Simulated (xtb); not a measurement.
# CaF (SMILES [F][Ca]): GFN2-xTB

Aim: the energy change on altering one bond length of CaF at GFN2-xTB, from 2 runs. 

Program for the calculation: xtb 6.7.1.

2 further runs of the same task are left out: 2 set aside as unsound or not needed.

### Step 1. The structure to begin with

CaF has 2 atoms, charge 0, and is taken as a doublet. SMILES: `[F][Ca]`. Geometry: a GFN2-xTB relaxation, a rough one for these elements and not checked as a minimum.

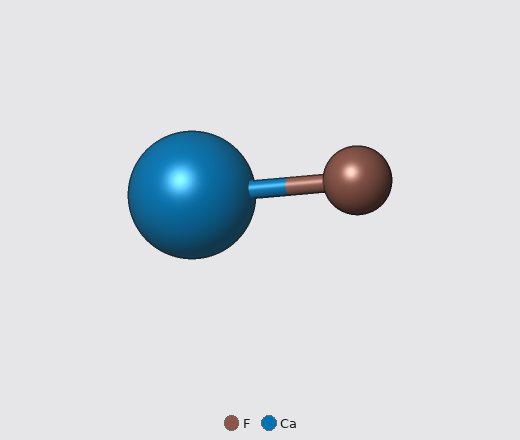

The structure, seen from a chosen angle (fluorine brown, calcium blue).

### Step 2. Energy and forces at GFN2-xTB

File mol.xyz:

```xyz
2
CaF
F      0.00000     0.00000     0.00000
Ca     0.00000     0.00000     1.85295
```

Run with:

```bash
$ xtb mol.xyz --json --gfn 2 --uhf 1 --grad > run.log 2> xtb.err
```

What it wrote:

```text
* xtb version 6.7.1
[...]
          :  # basis functions                  14          :
[...]
          :  # electrons                         9          :
[...]
          :  Hamiltonian                  GFN2-xTB          :
[...]
          :  net charge                          0          :
          :  unpaired electrons                  1          :
[...]
   *** convergence criteria satisfied after 16 iterations ***
[...]
         ::                     SUMMARY                     ::
         :::::::::::::::::::::::::::::::::::::::::::::::::::::
         :: total energy              -5.235856875855 Eh    ::
         :: gradient norm              0.000172114314 Eh/a0 ::
         :: HOMO-LUMO gap              4.672830486988 eV    ::
         ::.................................................::
         :: SCC energy                -5.242349277764 Eh    ::
         :: -> isotropic ES            0.079555703711 Eh    ::
         :: -> anisotropic ES          0.004246945150 Eh    ::
         :: -> anisotropic XC          0.000708233896 Eh    ::
         :: -> dispersion             -0.000540961802 Eh    ::
         :: repulsion energy           0.006492401909 Eh    ::
         :: add. restraining           0.000000000000 Eh    ::
         :: total charge              -0.000000000000 e     ::
         :::::::::::::::::::::::::::::::::::::::::::::::::::::
[...]
         5        1.0000           -0.3102710              -8.4429 (HOMO)
         6                         -0.1385476              -3.7701 (LUMO)
[...]
     #   Z          covCN         q      C6AA      α(0)
     1   9          0.606    -0.490    14.760     4.532
     2  20          0.606     0.490  1386.121   147.242
[...]
     #   Z sym  total        # sym  WBO       # sym  WBO       # sym  WBO
 ---------------------------------------------------------------------------
     1   9      0.927 --     2      0.927
     2  20      0.927 --     1      0.927
 ---------------------------------------------------------------------------
[...]
molecular dipole:
                 x           y           z       tot (Debye)
 q only:        0.000       0.000       1.716
   full:       -0.000       0.000       1.943       4.937
molecular quadrupole (traceless):
[...]
          | TOTAL ENERGY               -5.235856875855 Eh   |
          | GRADIENT NORM               0.000172114314 Eh/α |
          | HOMO-LUMO GAP               4.672830486988 eV   |
           -------------------------------------------------
[...]
```

Standard error:

```text
normal termination of xtb
```

Run time: 0.022 s. Hardware: 1 thread of Arm Neoverse V1, shared host.

### Step 3. The distorted shape: energy and one-electron properties at GFN2-xTB

File xcontrol:

```
$chrg 0
$spin 1
$end
```

File geom.xyz:

```xyz
2
CaF
F     -0.091208    -0.114088     0.052551
Ca    -0.163869     0.143569     1.761047
```

Run with:

```bash
$ xtb geom.xyz --lmo --gfn 2 -I xcontrol --parallel 1 > out.txt 2> xtb.err
```

What it wrote:

```text
* xtb version 6.7.1
[...]
          :  # basis functions                  14          :
[...]
          :  # electrons                         9          :
[...]
          :  Hamiltonian                  GFN2-xTB          :
[...]
          :  net charge                          0          :
          :  unpaired electrons                  1          :
[...]
   *** convergence criteria satisfied after 15 iterations ***
[...]
         ::                     SUMMARY                     ::
         :::::::::::::::::::::::::::::::::::::::::::::::::::::
         :: total energy              -5.232290559030 Eh    ::
         :: gradient norm              0.049909607384 Eh/a0 ::
         :: HOMO-LUMO gap              4.894210707337 eV    ::
         ::.................................................::
         :: SCC energy                -5.248227477529 Eh    ::
         :: -> isotropic ES            0.081041850756 Eh    ::
         :: -> anisotropic ES          0.003840112018 Eh    ::
         :: -> anisotropic XC          0.000494751233 Eh    ::
         :: -> dispersion             -0.000539328301 Eh    ::
         :: repulsion energy           0.015936918499 Eh    ::
         :: add. restraining           0.000000000000 Eh    ::
         :: total charge              -0.000000000000 e     ::
         :::::::::::::::::::::::::::::::::::::::::::::::::::::
[...]
         5        1.0000           -0.3112900              -8.4706 (HOMO)
         6                         -0.1314311              -3.5764 (LUMO)
[...]
     #   Z          covCN         q      C6AA      α(0)
     1   9          0.606    -0.481    14.635     4.513
     2  20          0.606     0.481  1387.569   147.320
[...]
     #   Z sym  total        # sym  WBO       # sym  WBO       # sym  WBO
 ---------------------------------------------------------------------------
     1   9      0.945 --     2      0.945
     2  20      0.945 --     1      0.945
 ---------------------------------------------------------------------------
[...]
molecular dipole:
                 x           y           z       tot (Debye)
 q only:       -0.066       0.234       1.553
   full:       -0.077       0.273       1.813       4.665
molecular quadrupole (traceless):
[...]
          | TOTAL ENERGY               -5.232290559030 Eh   |
          | GRADIENT NORM               0.049909607384 Eh/α |
          | HOMO-LUMO GAP               4.894210707337 eV   |
           -------------------------------------------------
[...]
```

Standard error:

```text
normal termination of xtb
```

Wall time 0.022 s (1 thread of Arm Neoverse V1, shared host).

Atomic charges (e):

```
atom  Mulliken
  F1    -0.481
 Ca2    +0.481
```

### Step 4. What came out

At GFN2-xTB:

```
                                                          quantity         value
                                         first shape: total energy   -5.23586 Eh
                                        first shape: dipole moment        4.94 D
                          first shape: HOMO energy (partly filled)      -8.44 eV
                                          first shape: LUMO energy      -3.77 eV
                                    first shape: dispersion energy  -1.42 kJ/mol
                             first shape: largest force on an atom    0.006 eV/Å
                       first shape: mean polarisability (D4 model)   151.8 bohr³
                                     distorted shape: total energy   -5.23229 Eh
                                    distorted shape: dipole moment        4.67 D
                      distorted shape: HOMO energy (partly filled)      -8.47 eV
                                      distorted shape: LUMO energy      -3.58 eV
                                distorted shape: dispersion energy  -1.42 kJ/mol
                   distorted shape: mean polarisability (D4 model)   151.8 bohr³
energy change with the F1–Ca2 bond shortened from 1.853 to 1.729 Å      0.097 eV
```

In words: With the F1–Ca2 bond shortened from 1.853 to 1.729 Å the energy rises by 0.10 eV (9.4 kJ/mol).
